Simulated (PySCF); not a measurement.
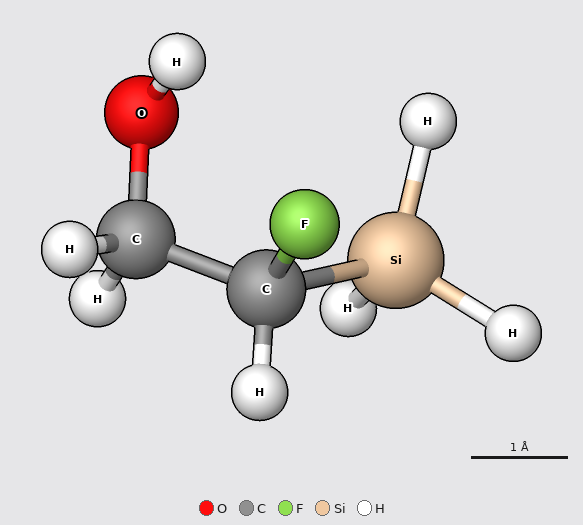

**Figure 1.** The structure (ball-and-stick view, seen at a tilt). Bond lengths as drawn: C–C 1.51 Å, C–F 1.40 Å, C–H 1.10 to 1.11 Å, C–O 1.40 Å, C–Si 1.92 Å, H–O 0.96 Å and H–Si 1.49 Å.

# NMR shielding calculation, with input and output: C2H7FOSi

C2H7FOSi, computed with GIAO WP04/pcSseg-2 NMR shielding, non-relativistic, gas phase (PySCF 2.14.0).

The geometry comes from this level: PBE0-D3(BJ)/def2-SVP. Figures and captions count atoms from 1; the log counts them from 0 in places.

Input:
```
{"job": {"kind": "nmr", "xc": "WP04", "basis": "pcSseg-2", "pop": false}, "charge": 0, "multiplicity": 1}
O     -1.093796     1.374608    -0.573225
C     -1.293601     0.023111    -0.265977
C     -0.145218    -0.552491     0.528022
F     -0.169055     0.024016     1.802531
Si     1.571374    -0.170997    -0.230857
H     -0.989466     1.841541     0.264057
H     -2.233860    -0.138697     0.299689
H     -1.385052    -0.521926    -1.219180
H     -0.283454    -1.642526     0.650287
H      2.598911    -0.982203     0.486790
H      1.558566    -0.556648    -1.674046
H      1.903044     1.272390    -0.076961
```

The first line tells a small driver script what to run in PySCF; the rest is the geometry in Å.

Hardware: 1 CPU thread, shared host.

Command:
```bash
OMP_NUM_THREADS=1 python <driver script> task.json out
```

Log:
```
coarse grid: 10312 points
cycle   1  E = -553.3974294216  dE =  3.159e-01  |g| = 1.152e+00  |ddm| = 2.245e+00
cycle   2  E = -552.9314655280  dE =  4.660e-01  |g| = 1.975e+00  |ddm| = 2.021e+00
cycle   3  E = -553.6001936752  dE = -6.687e-01  |g| = 1.631e-01  |ddm| = 1.640e+00
cycle   4  E = -553.6043451394  dE = -4.151e-03  |g| = 7.621e-02  |ddm| = 1.388e-01
cycle   5  E = -553.6057397869  dE = -1.395e-03  |g| = 1.755e-02  |ddm| = 6.460e-02
cycle   6  E = -553.6058032230  dE = -6.344e-05  |g| = 3.392e-03  |ddm| = 1.619e-02
cycle   7  E = -553.6058045487  dE = -1.326e-06  |g| = 1.802e-03  |ddm| = 2.515e-03
final grid: 94760 points
cycle   8  E = -553.6066016920  dE = -1.331e-04  |g| = 7.719e-03  |ddm| = 5.648e-02
cycle   9  E = -553.6065863707  dE =  1.532e-05  |g| = 1.181e-02  |ddm| = 1.034e-02
cycle  10  E = -553.6066132121  dE = -2.684e-05  |g| = 1.285e-03  |ddm| = 6.212e-03
cycle  11  E = -553.6066134149  dE = -2.028e-07  |g| = 5.776e-04  |ddm| = 1.015e-03
cycle  12  E = -553.6066134783  dE = -6.340e-08  |g| = 7.780e-05  |ddm| = 3.941e-04
cycle  13  E = -553.6066134792  dE = -8.911e-10  |g| = 2.115e-05  |ddm| = 7.134e-05
```

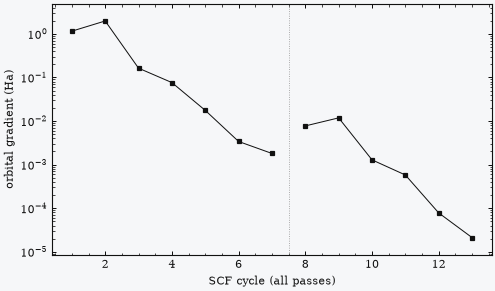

**Figure 2.** Convergence of the self-consistent field: orbital gradient against the SCF cycle. The dotted line marks the change from a coarse to the final integration grid. The first 7 cycles use a coarse grid, the final grid takes over at cycle 8, and the field converges after 13 cycles in all.

```
converged SCF energy = -553.6066134792

GIAO shielding tensors (ppm)
atom      isotropic    diamagn.    paramagn.     s11        s22        s33       span
  0 O      286.177     386.324    -100.147    268.693    284.091    305.747     37.055
  1 C      100.827     239.192    -138.365     79.247     93.454    129.778     50.531
  2 C       73.448     242.486    -169.038     33.654     57.619    129.071     95.417
  3 F      416.004     472.716     -56.712    370.112    435.566    442.334     72.221
  4 Si     392.386     879.922    -487.536    370.480    386.009    420.669     50.189
  5 H       30.128      31.921      -1.793     21.959     28.056     40.367     18.408
  6 H       27.500      28.644      -1.143     22.990     27.021     32.490      9.500
  7 H       28.207      29.656      -1.449     25.187     27.261     32.172      6.985
  8 H       26.978      30.157      -3.179     25.105     26.765     29.063      3.958
  9 H       28.177      29.137      -0.961     25.504     26.362     32.664      7.160
 10 H       28.215      29.741      -1.527     25.244     26.654     32.746      7.502
 11 H       27.977      29.925      -1.948     25.031     27.376     31.524      6.493
```

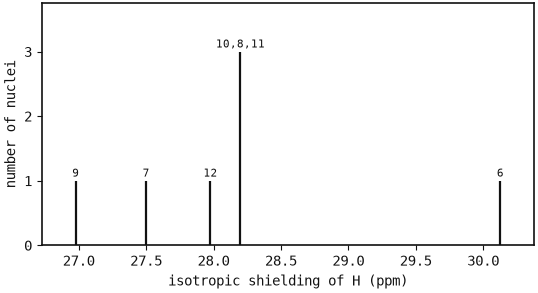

**Figure 3.** Isotropic shieldings of the hydrogen nuclei in this fixed geometry, labelled by atom number; shielding grows to the right, so chemical shift grows to the left. The least shielded is H9 (27.0 ppm), the most shielded H6 (30.1 ppm).

Key numbers:

```json
{"quantity": "outcome", "value": "converged"}
{"quantity": "total energy", "value": "−553.606613 hartree"}
{"quantity": "HOMO", "value": "−9.34 eV"}
{"quantity": "LUMO", "value": "−1.14 eV"}
{"quantity": "dipole moment", "value": "1.30 D"}
{"quantity": "isotropic shielding, O", "value": "286.2 ppm"}
{"quantity": "isotropic shielding, C", "value": "73.4 to 100.8 ppm"}
{"quantity": "isotropic shielding, F", "value": "416.0 ppm"}
{"quantity": "isotropic shielding, Si", "value": "392.4 ppm"}
{"quantity": "isotropic shielding, H", "value": "27.0 to 30.1 ppm"}
{"quantity": "wall time", "value": "40 s"}
{"quantity": "peak memory", "value": "1.1 GiB"}
```

Hardware used: one thread of Arm Neoverse V1. The machine was shared with other jobs.
